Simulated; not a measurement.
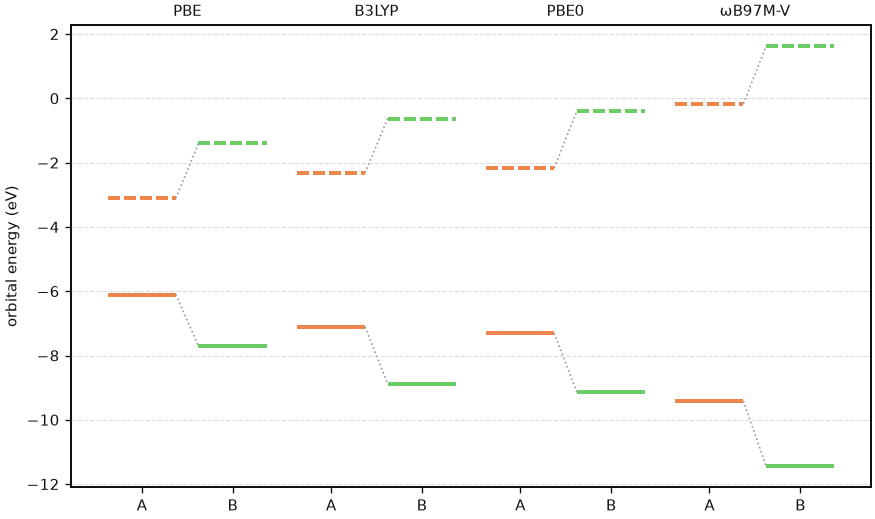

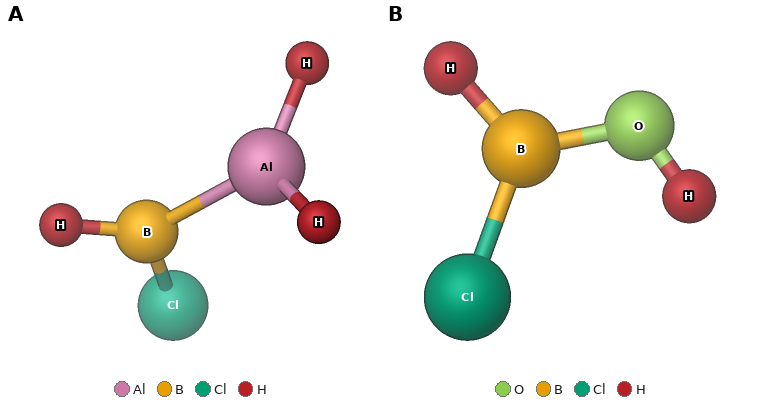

One change: A, AlBH₃Cl (SMILES [AlH2][BH]Cl), becomes B, BH₂OCl (SMILES OBCl). AlH₂ on B is replaced by OH. HOMO (solid) and LUMO (dashed) computed in def2-TZVPP at PBE0-D4/def2-TZVP geometries, both minima by their frequencies, gas phase. Empty levels above zero depend strongly on the basis.

Question: What does the change do to HOMO and LUMO?

Answer: PBE: the HOMO falls by 1.61 eV, the LUMO rises by 1.70 eV, and the separation goes from 3.00 to 6.31 eV. B3LYP: the HOMO falls by 1.77 eV, the LUMO rises by 1.69 eV, and the separation goes from 4.79 to 8.26 eV. PBE0: the HOMO falls by 1.85 eV, the LUMO rises by 1.77 eV, and the separation goes from 5.14 to 8.76 eV. ωB97M-V: the HOMO falls by 2.03 eV, the LUMO rises by 1.80 eV, and the separation goes from 9.25 to 13.08 eV.

Question: Do the functionals agree on the effect?

Answer: They agree on the direction for both levels; the HOMO shift lies between −2.03 and −1.61 eV and the LUMO shift between 1.69 and 1.80 eV, while the separations themselves differ by up to 6.8 eV between functionals.
